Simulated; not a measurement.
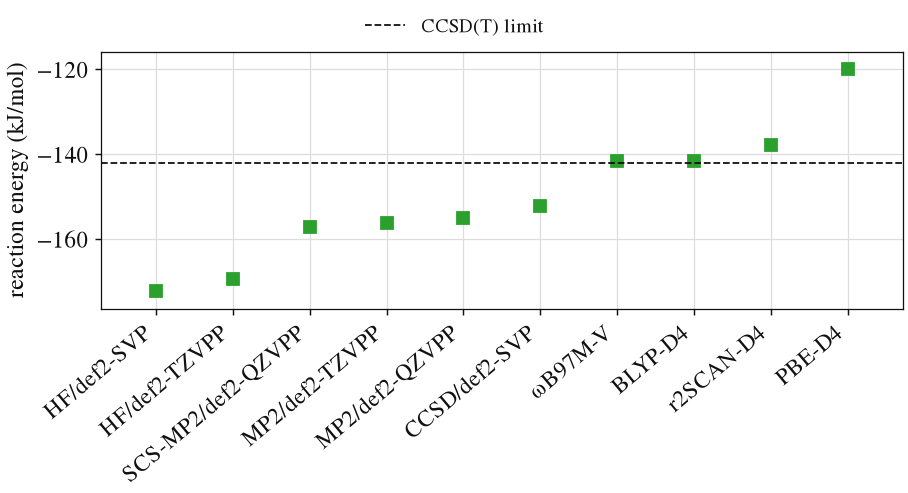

Electronic reaction energy of AlBSi₂H₈O ([AlH2][B]([SiH3])O[SiH3]) + CH₄AlN ([CH2]1[NH][AlH]1) → CH₅Al₂N ([AlH2][N]1[CH2][AlH]1) + BSi₂H₇O ([SiH3]BO[SiH3]) (SMILES in brackets) at several levels (functionals in def2-TZVPP unless a basis is named), isolated molecules at PBE0-D4 triple-zeta geometries, minima by their frequencies, no zero-point or thermal terms. The line is frozen-core CCSD(T) at the basis limit (MP2 extrapolated from triple and quadruple zeta, plus CCSD(T) less MP2 in a smaller set). The distance of HF/def2-SVP, SCS-MP2/def2-QZVPP, MP2/def2-TZVPP, MP2/def2-QZVPP and CCSD/def2-SVP to the limit includes basis error.

Question: What do zero-point energy and temperature add?

Answer: Zero-point change −2.8 kJ/mol; at 298.15 K and 1 bar the CCSD(T) limit plus thermal terms gives an enthalpy of reaction of −144.8 and a free energy of −147.3 kJ/mol (harmonic PBE0-D4 modes, ideal gas).

Question: Give the values.

Answer:
```csv
level,kJ/mol,less CCSD(T) limit
HF/def2-SVP,−172.4,−30.3
HF/def2-TZVPP,−169.5,−27.4
SCS-MP2/def2-QZVPP,−157.1,−15.0
MP2/def2-TZVPP,−156.3,−14.2
MP2/def2-QZVPP,−155.1,−13.0
CCSD/def2-SVP,−152.2,−10.1
ωB97M-V,−141.8,0.3
BLYP-D4,−141.6,0.5
r2SCAN-D4,−137.9,4.2
PBE-D4,−120.1,22.0
CCSD(T) limit,−142.1,0.0
```

Known limits of this run: one conformer of each flexible molecule.
